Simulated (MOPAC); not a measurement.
# Frequency calculation of PH₃O₄ (part 1 of 2)

System: PH₃O₄.
Method: PM6-ORG, closed shell, dispersion built in (MOPAC 23.2.5).

The geometry was optimised with PM6-ORG.

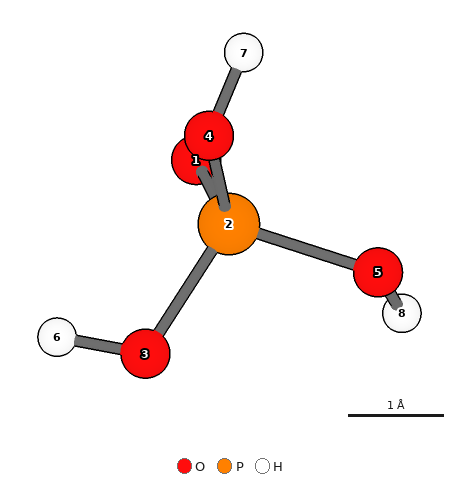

Fig. 1: The input geometry (ball-and-stick view, seen at a tilt; atoms are numbered from 1 in the order of the input).

## Input file (calc.mop)
```
THERMO(298,398,100) FORCE PM6-ORG THREADS=1 AUX(PRECISION=6)
H3O4P frequencies

O -1.286585 1 0.444525 1 0.881090 1
P -0.108913 1 0.038445 1 0.077645 1
O 1.279346 1 -0.187461 1 0.948485 1
O 0.334961 1 1.117784 1 -1.094889 1
O -0.290589 1 -1.384079 1 -0.747090 1
H 1.386333 1 0.543862 1 1.565858 1
H -0.451812 1 1.413615 1 -1.564783 1
H -0.689587 1 -2.037832 1 -0.163252 1
```

Hardware: 1 thread of Arm Neoverse V1, 24 GiB of memory available, shared host.

Command:
```bash
mopac calc.mop
```

## The program's output
```
MOPAC v23.2.5
PM6-ORG CALCULATION RESULTS

 *  PM6-ORG    - The PM6-ORG Hamiltonian to be used
 *  FORCE      - FORCE CALCULATION SPECIFIED
 *  THREADS=1  - MULTI-THREADING NOT USED
 *  AUX        - OUTPUT AUXILIARY INFORMATION
 *  THERMO     - THERMODYNAMIC QUANTITIES TO BE CALCULATED
THERMO(298,398,100) FORCE PM6-ORG THREADS=1 AUX(PRECISION=6)
 H3O4P frequencies

   ATOM   CHEMICAL          X               Y               Z
  NUMBER   SYMBOL      (ANGSTROMS)     (ANGSTROMS)     (ANGSTROMS)

     1       O         -1.28658500  *   0.44452500  *   0.88109000  *
     2       P         -0.10891300  *   0.03844500  *   0.07764500  *
     3       O          1.27934600  *  -0.18746100  *   0.94848500  *
     4       O          0.33496100  *   1.11778400  *  -1.09488900  *
     5       O         -0.29058900  *  -1.38407900  *  -0.74709000  *
     6       H          1.38633300  *   0.54386200  *   1.56585800  *
     7       H         -0.45181200  *   1.41361500  *  -1.56478300  *
     8       H         -0.68958700  *  -2.03783200  *  -0.16325200  *

          CARTESIAN COORDINATES

    NO.       ATOM           X           Y           Z

     1         O         -1.2866      0.4445      0.8811
     2         P         -0.1089      0.0384      0.0776
     3         O          1.2793     -0.1875      0.9485
     4         O          0.3350      1.1178     -1.0949
     5         O         -0.2906     -1.3841     -0.7471
     6         H          1.3863      0.5439      1.5659
     7         H         -0.4518      1.4136     -1.5648
     8         H         -0.6896     -2.0378     -0.1633

           Empirical Formula: H3 O4 P  =     8 atoms

      MOLECULAR POINT GROUP   :   C3

      RHF CALCULATION, NO. OF DOUBLY OCCUPIED LEVELS = 16

          HEAT OF FORMATION =    -253.164424 KCALS/MOLE

          CARTESIAN COORDINATE DERIVATIVES

   NUMBER  ATOM         X            Y            Z

     1       O      0.000815    -0.004211    -0.003471
     2       P      0.008772     0.001650    -0.006382
     3       O     -0.008463     0.020701    -0.000474
     4       O     -0.025027    -0.034029    -0.004111
     5       O      0.000141    -0.007849    -0.003077
     6       H      0.008008    -0.004259     0.002103
     7       H      0.015900     0.030751     0.011237
     8       H     -0.000148    -0.002753     0.004175

 DIPOLE           X         Y         Z       TOTAL
 POINT-CHG.     0.466    -0.005    -0.002     0.466
 HYBRID         0.009    -0.001    -0.000     0.009
 SUM            0.475    -0.005    -0.003     0.475

          GRADIENT NORM =   0.06293

          MOLECULAR WEIGHT =   98.00

          ROTATIONAL CONSTANTS IN CM(-1)

          A =    0.14230279   B =    0.14227105   C =    0.13773421

           PRINCIPAL MOMENTS OF INERTIA IN UNITS OF 10**(-40)*GRAM-CM**2

          A =      196.7126   B =      196.7565   C =      203.2375

          ORIENTATION OF MOLECULE IN FORCE CALCULATION

    NO.       ATOM         X         Y         Z

     1          O      -1.5870    0.0001    0.0000
     2          P      -0.1046    0.0001    0.0000
     3          O       0.5882    1.5023    0.0000
     4          O       0.5879   -0.7511   -1.3011
     5          O       0.5877   -0.7513    1.3011
     6          H       0.1382    2.0566   -0.6463
     7          H       0.1364   -1.5869   -1.4593
     8          H       0.1334   -0.4737    2.1036

    FIRST DERIVATIVES WILL BE USED IN THE CALCULATION OF SECOND DERIVATIVES

          ESTIMATED TIME TO COMPLETE CALCULATION =        0.38 SECONDS

    FOR POINT-GROUP C3   THERE ARE   3 UNIQUE SYMMETRY FUNCTIONS.

 STEP:   1 TIME =     0.01 SECS, INTEGRAL =      0.01 TIME LEFT: 172799.98
 STEP:   2 TIME =     0.01 SECS, INTEGRAL =      0.02 TIME LEFT: 172799.98
 STEP:   3 TIME =     0.01 SECS, INTEGRAL =      0.02 TIME LEFT: 172799.97
 STEP:   4 TIME =     0.01 SECS, INTEGRAL =      0.03 TIME LEFT: 172799.96
 STEP:   5 TIME =     0.01 SECS, INTEGRAL =      0.04 TIME LEFT: 172799.95
 STEP:   6 TIME =     0.01 SECS, INTEGRAL =      0.05 TIME LEFT: 172799.95
 STEP:   7 TIME =     0.01 SECS, INTEGRAL =      0.05 TIME LEFT: 172799.94
 STEP:   8 TIME =     0.01 SECS, INTEGRAL =      0.06 TIME LEFT: 172799.93
 STEP:   9 TIME =     0.01 SECS, INTEGRAL =      0.07 TIME LEFT: 172799.92
 STEP:  10                       INTEGRAL =      0.07 TIME LEFT: 172799.92
 STEP:  11                       INTEGRAL =      0.07 TIME LEFT: 172799.92
 STEP:  12                       INTEGRAL =      0.07 TIME LEFT: 172799.92
 STEP:  13                       INTEGRAL =      0.07 TIME LEFT: 172799.92
 STEP:  14                       INTEGRAL =      0.07 TIME LEFT: 172799.92
 STEP:  15                       INTEGRAL =      0.07 TIME LEFT: 172799.92
 STEP:  16 TIME =     0.01 SECS, INTEGRAL =      0.08 TIME LEFT: 172799.91
 STEP:  17 TIME =     0.01 SECS, INTEGRAL =      0.09 TIME LEFT: 172799.91
 STEP:  18 TIME =     0.01 SECS, INTEGRAL =      0.09 TIME LEFT: 172799.90
 STEP:  19                       INTEGRAL =      0.09 TIME LEFT: 172799.90
 STEP:  20                       INTEGRAL =      0.09 TIME LEFT: 172799.90
 STEP:  21                       INTEGRAL =      0.09 TIME LEFT: 172799.90
 STEP:  22                       INTEGRAL =      0.09 TIME LEFT: 172799.90
 STEP:  23                       INTEGRAL =      0.09 TIME LEFT: 172799.90
 STEP:  24                       INTEGRAL =      0.09 TIME LEFT: 172799.90

(To convert to Hartree/Bohr^2, multiply by (10^(-21) x N x a0^2)/(4.184 x 627.51) =  0.0642)

           FORCE MATRIX IN MILLIDYNES/ANGSTROM

                  O  1       P  2       O  3       O  4       O  5       H  6
 ------------------------------------------------------------------------------
     O    1   9.768966
     P    2   8.488624  15.672321
     O    3   0.690467   3.597012   7.872731
     O    4   0.691212   3.593759   0.610063   7.872731
     O    5   0.691119   3.595013   0.609686   0.610063   7.872731
     H    6   0.109470   1.010506   5.105188   0.064842   0.087619   5.669229
     H    7   0.108533   1.010395   0.086678   5.104922   0.065000   0.021011
     H    8   0.108658   1.010672   0.065000   0.086678   5.104922   0.020567

                  H  7       H  8
 ------------------------------
     H    7   5.669229
     H    8   0.021011   5.669229

          HEAT OF FORMATION =    -253.164424 KCALS/MOLE

          ZERO POINT ENERGY      27.236 KCAL/MOL

           NORMAL COORDINATE ANALYSIS (Total motion = 1 Angstrom)

   Root No.       1         2         3         4         5         6         7         8

                 1 E       1 E       1 A       2 E       2 E       2 A       3 E       3 E

                 135.8     135.8     174.6     311.5     311.5     408.3     434.4     434.4

           1    0.0001    0.0001   -0.0086    0.0001   -0.0002    0.0888   -0.0004    0.0003
           2    0.0341    0.0040    0.0000   -0.0345   -0.0645   -0.0001   -0.0073    0.1651
           3    0.0040   -0.0329   -0.0000   -0.0644    0.0348    0.0001    0.1651    0.0074
           4    0.0000   -0.0000   -0.0143    0.0001   -0.0000    0.0911    0.0002   -0.0002
           5    0.0008   -0.0097    0.0000    0.0086   -0.0217   -0.0002    0.0086   -0.0973
           6   -0.0101   -0.0007   -0.0000   -0.0217   -0.0086    0.0002   -0.0974   -0.0086
           7   -0.0052   -0.0053   -0.0018    0.0239    0.0815   -0.0845   -0.0122   -0.0935
           8    0.0039   -0.0025   -0.0038   -0.0102   -0.0592    0.0878    0.0144   -0.0576
           9   -0.0093    0.0266    0.0192    0.1182   -0.0300    0.0124    0.0795    0.0292
          10    0.0074   -0.0018   -0.0017   -0.0824   -0.0195   -0.0845    0.0869    0.0364
          11   -0.0168   -0.0206    0.0185   -0.0566    0.0916   -0.0328   -0.0779    0.0261
          12    0.0094    0.0067   -0.0064   -0.0321   -0.0769   -0.0823   -0.0044   -0.0628
          13   -0.0022    0.0070   -0.0017    0.0583   -0.0617   -0.0849   -0.0749    0.0572
          14   -0.0227    0.0058   -0.0148    0.0966    0.0569   -0.0545    0.0410    0.0638
          15   -0.0179    0.0010   -0.0129    0.0030    0.0768    0.0695   -0.0426    0.0559
          16   -0.3004   -0.0806    0.2197    0.1010   -0.0813   -0.0594    0.1407   -0.0270
          17    0.1292    0.0472   -0.0800    0.0584    0.0564   -0.0479    0.0668   -0.1229
          18    0.3015    0.1237   -0.1974    0.1268    0.1846   -0.1301    0.0281   -0.0721
          19    0.2214   -0.2099    0.2188    0.0187    0.1282   -0.0601   -0.0467    0.1352
          20   -0.1742    0.1234   -0.1321   -0.1542    0.0037   -0.0885    0.0058   -0.0079
          21    0.2239   -0.1684    0.1684    0.1790   -0.0283    0.1064   -0.0879   -0.1333
          22    0.0778    0.2914    0.2198   -0.1207   -0.0468   -0.0596   -0.0933   -0.1081
          23    0.0453    0.3373    0.2108   -0.0926    0.2151    0.1367    0.1363   -0.0123
          24    0.0010    0.0444    0.0305   -0.0316    0.0327    0.0233   -0.0834   -0.0033

   Root No.       9        10        11        12        13        14        15        16

                 3 A       4 E       4 E       4 A       5 E       5 E       5 A       6 E

                 804.8     853.0     853.0    1148.7    1164.8    1164.8    1248.9    3154.0

           1   -0.1049    0.0000   -0.0000   -0.0542   -0.0000    0.0000    0.1692   -0.0000
           2   -0.0001    0.0016   -0.0007    0.0001    0.0024    0.0036   -0.0002   -0.0002
           3    0.0001    0.0010    0.0015   -0.0001    0.0036   -0.0023    0.0003    0.0000
           4   -0.0688    0.0003   -0.0003    0.0205    0.0000   -0.0001   -0.0993    0.0000
           5    0.0001    0.1568    0.0208   -0.0000   -0.0121   -0.0248    0.0002    0.0009
           6   -0.0001   -0.0200    0.1629    0.0000   -0.0251    0.0120   -0.0002   -0.0027
           7    0.0786   -0.1065   -0.0023    0.0155    0.0066   -0.0203    0.0170   -0.0074
           8    0.1605   -0.2092   -0.0292   -0.0050    0.0017    0.0060    0.0077    0.0102
           9   -0.0016   -0.0130    0.0025    0.0132    0.0054   -0.0252    0.0090   -0.0110
          10    0.0785    0.0511    0.0969    0.0156    0.0145    0.0159    0.0170   -0.0047
          11   -0.0818   -0.0330   -0.0926    0.0139    0.0197    0.0156    0.0038   -0.0089
          12   -0.1382   -0.0738   -0.1807   -0.0022   -0.0044   -0.0073   -0.0111   -0.0018
          13    0.0784    0.0547   -0.0940    0.0156   -0.0211    0.0045    0.0167    0.0121
          14   -0.0789   -0.0685    0.0979   -0.0089    0.0193   -0.0047   -0.0117   -0.0075
          15    0.1400    0.1095   -0.1444   -0.0109    0.0160   -0.0078    0.0024   -0.0229
          16    0.0135    0.0899   -0.0995   -0.1706   -0.0633    0.2830   -0.1455    0.1174
          17    0.0952    0.0558   -0.0931   -0.2150   -0.0856    0.3291   -0.1606   -0.1924
          18   -0.0100    0.0702    0.0021   -0.0857   -0.0371    0.1210   -0.0532    0.1898
          19    0.0138   -0.1283   -0.0314   -0.1707   -0.2162   -0.1960   -0.1457    0.0724
          20   -0.0563    0.0246   -0.0534    0.0341    0.0479    0.0399    0.0348    0.1557
          21   -0.0774    0.1078    0.0350    0.2287    0.2556    0.2519    0.1654    0.0425
          22    0.0140    0.0380    0.1302   -0.1696    0.2780   -0.0868   -0.1451   -0.1911
          23   -0.0389    0.0067   -0.1024    0.1819   -0.2734    0.0705    0.1265    0.1096
          24    0.0874    0.0616    0.0534   -0.1441    0.2256   -0.0650   -0.1131    0.4169

   Root No.      17        18

                 6 E       6 A

                3154.0    3159.7

           1   -0.0000    0.0009
           2    0.0000   -0.0000
           3    0.0002    0.0000
           4   -0.0000   -0.0004
           5   -0.0028   -0.0000
           6   -0.0010   -0.0000
           7    0.0102    0.0079
           8   -0.0137   -0.0114
           9    0.0153    0.0120
          10   -0.0120    0.0080
          11   -0.0235    0.0160
          12   -0.0052    0.0039
          13    0.0017    0.0080
          14   -0.0009   -0.0046
          15   -0.0035   -0.0158
          16   -0.1605   -0.1265
          17    0.2596    0.2046
          18   -0.2570   -0.2027
          19    0.1904   -0.1277
          20    0.4158   -0.2773
          21    0.1147   -0.0760
          22   -0.0284   -0.1278
          23    0.0166    0.0734
          24    0.0646    0.2779

           MASS-WEIGHTED COORDINATE ANALYSIS (NORMAL COORDINATES)

   Root No.       1         2         3         4         5         6         7         8

                 1 E       1 E       1 A       2 E       2 E       2 A       3 E       3 E

                 135.8     135.8     174.6     311.5     311.5     408.3     434.4     434.4
```

Time and hardware: the MOPAC run behind this (8 atoms in its input) took 0.12 s on one thread of Arm Neoverse V1. The machine was shared with other jobs.
